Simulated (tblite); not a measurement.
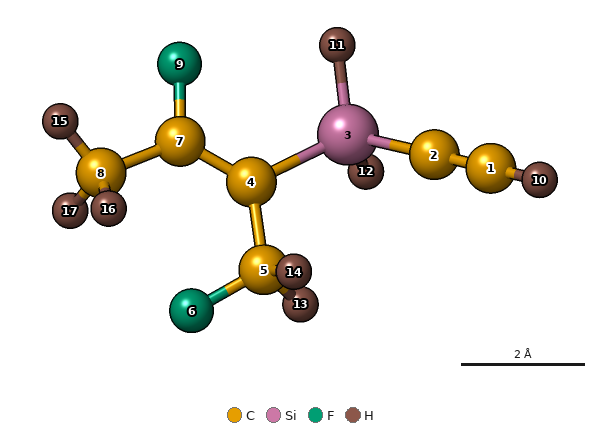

*The starting structure (ball-and-stick view, seen at a tilt; atoms are numbered from 1 in the order of the input).*

## Geometry relaxation, with input and output: C6H8F2Si (part 1 of 4)

The run: geometry relaxation of C6H8F2Si. Method and program: GFN2-xTB geometry optimisation, gas phase (tblite 0.8.0).

It belongs to a series of runs on one base structure; here: H on Si replaced by ethynyl.

## Input
```
{"job": {"kind": "relax", "xc": "GFN2-xTB", "basis": "xTB"}, "charge": 0, "multiplicity": 1}
C      3.690900    -0.241700     0.989900
C      2.804300    -0.068900     0.173100
Si     1.448100     0.179900    -1.073300
C     -0.235700    -0.019700    -0.278900
C     -0.319300    -1.259600     0.596700
F     -1.611500    -1.606100     0.861800
C     -1.237100     0.848800    -0.496200
C     -2.591000     0.801500     0.135200
F     -1.002300     1.888000    -1.323100
H      4.456700    -0.382200     1.709800
H      1.574100     1.524500    -1.693900
H      1.561000    -0.842200    -2.143100
H      0.124000    -2.127600     0.109100
H      0.190200    -1.099500     1.545500
H     -3.059100     1.798700     0.088100
H     -2.557800     0.513300     1.198500
H     -3.242500     0.104900    -0.409100
```

The first line tells a small driver script what to run in tblite; the rest is the geometry in Å.

Launched with:
```bash
OMP_NUM_THREADS=1 python <driver script> task.json out
```

## What the program printed
```
step      E/eV     max force
  0    -762.31719    1.594
  1    -762.34065    3.407
  2    -762.39586    0.955
  3    -762.41385    0.646
  4    -762.42528    0.327
  5    -762.43361    0.222
  6    -762.43677    0.153
  7    -762.44089    0.143
  8    -762.44394    0.154
  9    -762.44624    0.121
 10    -762.44746    0.086
 11    -762.44836    0.078
 12    -762.44917    0.071
 13    -762.44992    0.081
 14    -762.45046    0.056
 15    -762.45086    0.050
 16    -762.45125    0.044
 17    -762.45162    0.050
 18    -762.45190    0.038
 19    -762.45209    0.041
 20    -762.45227    0.037
 21    -762.45246    0.041
 22    -762.45265    0.037
 23    -762.45280    0.029
 24    -762.45294    0.031
 25    -762.45308    0.032
 26    -762.45321    0.034
 27    -762.45331    0.024
 28    -762.45338    0.026
 29    -762.45345    0.025
 30    -762.45355    0.031
 31    -762.45368    0.033
 32    -762.45383    0.047
 33    -762.45402    0.055
 34    -762.45427    0.052
 35    -762.45453    0.042
 36    -762.45472    0.030
 37    -762.45483    0.023
 38    -762.45492    0.025
 39    -762.45504    0.030
 40    -762.45521    0.043
 41    -762.45541    0.041
 42    -762.45561    0.033
 43    -762.45578    0.032
 44    -762.45595    0.030
 45    -762.45615    0.040
 46    -762.45639    0.047
 47    -762.45665    0.055
 48    -762.45690    0.049
 49    -762.45713    0.034
 50    -762.45736    0.030
 51    -762.45758    0.033
 52    -762.45778    0.032
 53    -762.45793    0.026
 54    -762.45802    0.024
 55    -762.45811    0.021
 56    -762.45823    0.024
 57    -762.45836    0.026
 58    -762.45847    0.031
 59    -762.45856    0.028
 60    -762.45864    0.024
 61    -762.45881    0.023
 62    -762.45893    0.026
 63    -762.45908    0.025
 64    -762.45918    0.025
 65    -762.45928    0.027
 66    -762.45937    0.024
 67    -762.45947    0.024
 68    -762.45956    0.025
 69    -762.45970    0.034
 70    -762.45990    0.043
 71    -762.46012    0.036
 72    -762.46033    0.040
 73    -762.46056    0.041
 74    -762.46081    0.044
 75    -762.46109    0.051
 76    -762.46147    0.040
 77    -762.46180    0.037
 78    -762.46204    0.057
 79    -762.46229    0.062
 80    -762.46256    0.046
 81    -762.46298    0.042
 82    -762.46324    0.041
 83    -762.46363    0.047
 84    -762.46416    0.045
 85    -762.46458    0.054
 86    -762.46523    0.065
 87    -762.46619    0.079
 88    -762.46235    0.323
 89    -762.46792    0.068
 90    -762.46850    0.058
 91    -762.46937    0.051
 92    -762.46955    0.041
 93    -762.46995    0.030
 94    -762.47004    0.031
 95    -762.47014    0.022
 96    -762.47021    0.019
 97    -762.47031    0.022
 98    -762.47041    0.027
 99    -762.47052    0.035
100    -762.47067    0.033
101    -762.47083    0.039
102    -762.47097    0.036
103    -762.47105    0.024
104    -762.47110    0.022
105    -762.47115    0.041
106    -762.47120    0.019
107    -762.47124    0.016
108    -762.47126    0.013
109    -762.47127    0.011
110    -762.47129    0.012
111    -762.47132    0.012
112    -762.47134    0.010
```

## Trajectory as extended XYZ (Å, eV, eV/Å), 48 of the 113 frames kept, from step=0 to step=112
```
17
Properties=species:S:1:pos:R:3:forces:R:3 step=0 energy=-762.31719
C     3.6909   -0.2417    0.9899   -1.0000   0.2010  -0.8660
C     2.8043   -0.0689    0.1731    0.9310  -0.2480   1.0060
Si    1.4481    0.1799   -1.0733    0.5200   0.4120  -0.7970
C    -0.2357   -0.0197   -0.2789   -0.2250  -0.0640   0.1980
C    -0.3193   -1.2596    0.5967   -0.3230   0.7780  -0.5570
F    -1.6115   -1.6061    0.8618   -0.2850  -0.3160   0.2880
C    -1.2371    0.8488   -0.4962    0.5440  -1.1650   0.9430
C    -2.5910    0.8015    0.1352   -0.4920   0.6140  -0.0220
F    -1.0023    1.8880   -1.3231   -0.2390   0.1350  -0.0180
H     4.4567   -0.3822    1.7098   -0.2010   0.0390  -0.2310
H     1.5741    1.5245   -1.6939    0.0240  -0.3400   0.2790
H     1.5610   -0.8422   -2.1431    0.0550   0.0450   0.2190
H     0.1240   -2.1276    0.1091    0.1480  -0.0160  -0.2120
H     0.1902   -1.0995    1.5455    0.0390   0.1110   0.2280
H    -3.0591    1.7987    0.0881    0.2060  -0.3020  -0.1000
H    -2.5578    0.5133    1.1985    0.1220   0.0030  -0.5880
H    -3.2425    0.1049   -0.4091    0.1750   0.1120   0.2290
17
Properties=species:S:1:pos:R:3:forces:R:3 step=2 energy=-762.39586
C     3.6880   -0.2409    0.9889   -0.7130   0.1430  -0.6190
C     2.8053   -0.0712    0.1785    0.2830  -0.0970   0.3480
Si    1.4643    0.1906   -1.0932    0.1180  -0.0250  -0.0550
C    -0.2356   -0.0246   -0.2735    0.7380  -0.2400  -0.0880
C    -0.3278   -1.2402    0.5830    0.0370  -0.3370   0.2540
F    -1.6192   -1.6151    0.8701   -0.0040  -0.1110   0.1220
C    -1.2276    0.8227   -0.4714   -0.5150   0.5750   0.0260
C    -2.6023    0.8163    0.1342    0.2810  -0.2790  -0.0760
F    -1.0096    1.8888   -1.3211   -0.1850  -0.4640   0.4190
H     4.4477   -0.3805    1.7001    0.0750  -0.0170   0.0490
H     1.5750    1.5157   -1.6861    0.0640   0.1000   0.0620
H     1.5628   -0.8413   -2.1368    0.0760  -0.0700   0.0600
H     0.1276   -2.1263    0.1032   -0.0580   0.3290  -0.0500
H     0.1903   -1.0962    1.5505   -0.1790   0.0850  -0.2020
H    -3.0538    1.7924    0.0847   -0.0410   0.3640  -0.1540
H    -2.5545    0.5134    1.1816    0.0040  -0.0060  -0.1790
H    -3.2376    0.1082   -0.4025    0.0190   0.0500   0.0830
17
Properties=species:S:1:pos:R:3:forces:R:3 step=5 energy=-762.43361
C     3.6756   -0.2380    0.9806    0.0860  -0.0140   0.1040
C     2.7968   -0.0729    0.1774   -0.1790   0.0120  -0.1300
Si    1.4762    0.1920   -1.1024   -0.1070  -0.0270  -0.0020
C    -0.2182   -0.0266   -0.2757    0.0140  -0.1130   0.0970
C    -0.3306   -1.2462    0.5883    0.0000   0.0380  -0.0150
F    -1.6208   -1.6249    0.8801    0.0510  -0.0340   0.0260
C    -1.2251    0.8215   -0.4559   -0.0050  -0.0170   0.0290
C    -2.5978    0.8167    0.1302    0.0150  -0.0020   0.0270
F    -1.0234    1.8697   -1.3005   -0.0160   0.0650   0.0100
H     4.4415   -0.3797    1.6928   -0.0770   0.0100  -0.0720
H     1.5804    1.5212   -1.6800    0.0700   0.1390   0.0130
H     1.5697   -0.8469   -2.1322    0.0940  -0.1050  -0.0260
H     0.1274   -2.1105    0.0963    0.0300   0.0100  -0.0730
H     0.1812   -1.0897    1.5450   -0.0270   0.0420   0.0640
H    -3.0501    1.8046    0.0735    0.1150   0.0220  -0.1100
H    -2.5533    0.5116    1.1697   -0.0430  -0.0170   0.0910
H    -3.2365    0.1102   -0.3972   -0.0210  -0.0070  -0.0350
17
Properties=species:S:1:pos:R:3:forces:R:3 step=7 energy=-762.44089
C     3.6688   -0.2364    0.9775   -0.0850   0.0120  -0.0610
C     2.7877   -0.0741    0.1742   -0.0070  -0.0120   0.0120
Si    1.4740    0.1919   -1.1083   -0.0980   0.0380  -0.0620
C    -0.2142   -0.0312   -0.2711   -0.0420   0.0030   0.0110
C    -0.3314   -1.2466    0.5899    0.0580  -0.0370   0.0370
F    -1.6185   -1.6315    0.8861    0.0280  -0.0120  -0.0180
C    -1.2206    0.8164   -0.4466   -0.1140   0.0670  -0.0550
C    -2.5964    0.8175    0.1309   -0.0070  -0.0680   0.0580
F    -1.0299    1.8666   -1.2914    0.0690   0.0750  -0.0240
H     4.4346   -0.3788    1.6856   -0.0090  -0.0010  -0.0010
H     1.5873    1.5318   -1.6758    0.0370   0.0070   0.0420
H     1.5792   -0.8563   -2.1317    0.0680  -0.0450  -0.0050
H     0.1296   -2.1036    0.0886    0.0330  -0.0390  -0.0040
H     0.1758   -1.0844    1.5476    0.0190  -0.0070   0.0670
H    -3.0400    1.8100    0.0614    0.1120  -0.0380  -0.0530
H    -2.5560    0.5100    1.1705   -0.0760   0.0300   0.0810
H    -3.2372    0.1108   -0.3972    0.0140   0.0280  -0.0240
17
Properties=species:S:1:pos:R:3:forces:R:3 step=10 energy=-762.44746
C     3.6575   -0.2346    0.9716   -0.0480  -0.0010  -0.0340
C     2.7751   -0.0756    0.1691   -0.0240   0.0010  -0.0100
Si    1.4633    0.1939   -1.1181    0.0340  -0.0060  -0.0150
C    -0.2178   -0.0324   -0.2674   -0.0020   0.0270  -0.0510
C    -0.3264   -1.2497    0.5944    0.0160   0.0110  -0.0040
F    -1.6128   -1.6386    0.8888    0.0140  -0.0190  -0.0220
C    -1.2239    0.8159   -0.4443    0.0120  -0.0130  -0.0020
C    -2.5960    0.8133    0.1363   -0.0070   0.0140  -0.0140
F    -1.0285    1.8713   -1.2855    0.0250  -0.0130   0.0270
H     4.4261   -0.3779    1.6782   -0.0420   0.0070  -0.0250
H     1.5970    1.5416   -1.6682   -0.0020  -0.0510   0.0270
H     1.5944   -0.8677   -2.1312    0.0150   0.0430   0.0290
H     0.1355   -2.1021    0.0833    0.0350  -0.0120   0.0780
H     0.1739   -1.0816    1.5563    0.0370  -0.0440  -0.0100
H    -3.0205    1.8106    0.0465   -0.0110   0.0060   0.0290
H    -2.5669    0.5122    1.1801   -0.0530   0.0490  -0.0150
H    -3.2370    0.1134   -0.3999    0.0010   0.0020   0.0100
17
Properties=species:S:1:pos:R:3:forces:R:3 step=12 energy=-762.44917
C     3.6519   -0.2345    0.9683    0.0190  -0.0120   0.0260
C     2.7698   -0.0758    0.1667   -0.0440   0.0050  -0.0280
Si    1.4623    0.1943   -1.1216   -0.0100  -0.0310   0.0360
C    -0.2187   -0.0316   -0.2699    0.0320  -0.0620   0.0110
C    -0.3236   -1.2495    0.5950   -0.0010   0.0120  -0.0200
F    -1.6102   -1.6414    0.8873    0.0250  -0.0020  -0.0160
C    -1.2254    0.8158   -0.4446    0.0510  -0.0260   0.0240
C    -2.5966    0.8130    0.1369    0.0020   0.0400  -0.0260
F    -1.0253    1.8725   -1.2829   -0.0090  -0.0040   0.0180
H     4.4209   -0.3772    1.6747   -0.0430   0.0050  -0.0230
H     1.5991    1.5399   -1.6643    0.0000   0.0230  -0.0140
H     1.5993   -0.8672   -2.1292    0.0100   0.0070  -0.0160
H     0.1399   -2.1036    0.0883    0.0380  -0.0010   0.0490
H     0.1768   -1.0845    1.5581    0.0170  -0.0100  -0.0300
H    -3.0164    1.8107    0.0454   -0.0500   0.0460   0.0180
H    -2.5741    0.5168    1.1819   -0.0200   0.0230  -0.0120
H    -3.2369    0.1143   -0.4000   -0.0200  -0.0140   0.0030
17
Properties=species:S:1:pos:R:3:forces:R:3 step=14 energy=-762.45046
C     3.6459   -0.2346    0.9652    0.0110  -0.0090   0.0190
C     2.7636   -0.0761    0.1643   -0.0060  -0.0040   0.0070
Si    1.4611    0.1932   -1.1235   -0.0330   0.0020   0.0000
C    -0.2174   -0.0342   -0.2716   -0.0010  -0.0470   0.0310
C    -0.3209   -1.2496    0.5949    0.0120  -0.0320   0.0020
F    -1.6066   -1.6444    0.8854    0.0070   0.0060  -0.0090
C    -1.2237    0.8141   -0.4426    0.0040   0.0010   0.0240
C    -2.5971    0.8150    0.1360   -0.0070   0.0250  -0.0040
F    -1.0234    1.8725   -1.2786    0.0020   0.0000   0.0040
H     4.4138   -0.3763    1.6705    0.0010  -0.0040   0.0190
H     1.6012    1.5398   -1.6615   -0.0060   0.0320  -0.0250
H     1.6047   -0.8668   -2.1286    0.0040  -0.0170  -0.0480
H     0.1465   -2.1044    0.0952    0.0420  -0.0230   0.0010
H     0.1801   -1.0871    1.5577    0.0060   0.0280  -0.0070
H    -3.0157    1.8140    0.0448   -0.0370   0.0240  -0.0070
H    -2.5815    0.5223    1.1821    0.0060   0.0070  -0.0080
H    -3.2377    0.1147   -0.3996   -0.0060   0.0090   0.0010
17
Properties=species:S:1:pos:R:3:forces:R:3 step=17 energy=-762.45162
C     3.6411   -0.2358    0.9643   -0.0200   0.0000  -0.0060
C     2.7582   -0.0770    0.1637    0.0150  -0.0060   0.0170
Si    1.4570    0.1928   -1.1264    0.0230   0.0100  -0.0370
C    -0.2178   -0.0400   -0.2705   -0.0230   0.0380  -0.0230
C    -0.3167   -1.2542    0.5955    0.0160  -0.0140   0.0080
F    -1.6028   -1.6469    0.8827    0.0010  -0.0270   0.0070
C    -1.2221    0.8127   -0.4380   -0.0280   0.0060   0.0040
C    -2.5988    0.8198    0.1350   -0.0120  -0.0030   0.0180
F    -1.0207    1.8718   -1.2740    0.0240  -0.0160   0.0100
H     4.4084   -0.3762    1.6701    0.0090  -0.0070   0.0260
H     1.6016    1.5428   -1.6622   -0.0200  -0.0190  -0.0070
H     1.6094   -0.8677   -2.1339   -0.0120   0.0210  -0.0140
H     0.1578   -2.1087    0.1012    0.0130  -0.0190  -0.0090
H     0.1837   -1.0856    1.5571   -0.0040   0.0210   0.0210
H    -3.0194    1.8191    0.0431    0.0040  -0.0150  -0.0210
H    -2.5869    0.5281    1.1814    0.0090   0.0040   0.0090
H    -3.2388    0.1169   -0.3991    0.0070   0.0280  -0.0020
17
Properties=species:S:1:pos:R:3:forces:R:3 step=19 energy=-762.45209
C     3.6390   -0.2366    0.9648   -0.0030  -0.0020   0.0100
C     2.7563   -0.0776    0.1640    0.0000  -0.0020  -0.0060
Si    1.4562    0.1930   -1.1293    0.0180  -0.0080   0.0060
C    -0.2192   -0.0411   -0.2710    0.0090   0.0030  -0.0170
C    -0.3139   -1.2570    0.5959    0.0020   0.0200  -0.0060
F    -1.6008   -1.6496    0.8818    0.0220  -0.0340   0.0090
C    -1.2233    0.8126   -0.4359    0.0070  -0.0090  -0.0060
C    -2.6003    0.8219    0.1358    0.0040  -0.0040   0.0090
F    -1.0179    1.8709   -1.2718    0.0090  -0.0010   0.0060
H     4.4065   -0.3767    1.6718   -0.0160  -0.0040   0.0040
H     1.6001    1.5432   -1.6635   -0.0170  -0.0120  -0.0100
H     1.6104   -0.8667   -2.1377   -0.0150   0.0250  -0.0080
H     0.1637   -2.1121    0.1035   -0.0080   0.0150   0.0050
H     0.1851   -1.0834    1.5580   -0.0150   0.0070   0.0040
H    -3.0214    1.8205    0.0412    0.0090  -0.0030  -0.0140
H    -2.5886    0.5309    1.1819    0.0020   0.0020   0.0200
H    -3.2391    0.1196   -0.3992   -0.0070   0.0080  -0.0060
17
Properties=species:S:1:pos:R:3:forces:R:3 step=21 energy=-762.45246
C     3.6369   -0.2373    0.9657    0.0070  -0.0040   0.0170
C     2.7551   -0.0784    0.1639   -0.0040  -0.0010  -0.0150
Si    1.4570    0.1928   -1.1313   -0.0130  -0.0080   0.0290
C    -0.2195   -0.0418   -0.2726    0.0200  -0.0340   0.0100
C    -0.3116   -1.2575    0.5958   -0.0070   0.0150  -0.0040
F    -1.5976   -1.6543    0.8819    0.0190  -0.0170   0.0020
C    -1.2239    0.8120   -0.4347    0.0260  -0.0080  -0.0080
C    -2.6010    0.8230    0.1371    0.0180  -0.0040  -0.0080
F    -1.0151    1.8701   -1.2697   -0.0110   0.0170  -0.0040
H     4.4039   -0.3774    1.6734   -0.0210  -0.0030   0.0000
H     1.5977    1.5425   -1.6653   -0.0100   0.0040  -0.0130
H     1.6099   -0.8641   -2.1413   -0.0110   0.0090  -0.0160
H     0.1674   -2.1132    0.1053   -0.0020   0.0290   0.0080
H     0.1849   -1.0810    1.5591   -0.0110   0.0050  -0.0100
H    -3.0218    1.8212    0.0385    0.0130   0.0060   0.0020
H    -2.5896    0.5331    1.1838   -0.0040   0.0030   0.0060
H    -3.2397    0.1222   -0.3997   -0.0100  -0.0110   0.0030
```

Timing: the GFN2-xTB geometry optimisation behind this (17 atoms in its input) took 0.86 s of wall time on one thread of Arm Neoverse V1, with a peak memory of 0.18 GiB. The host was shared, so the time is rough.
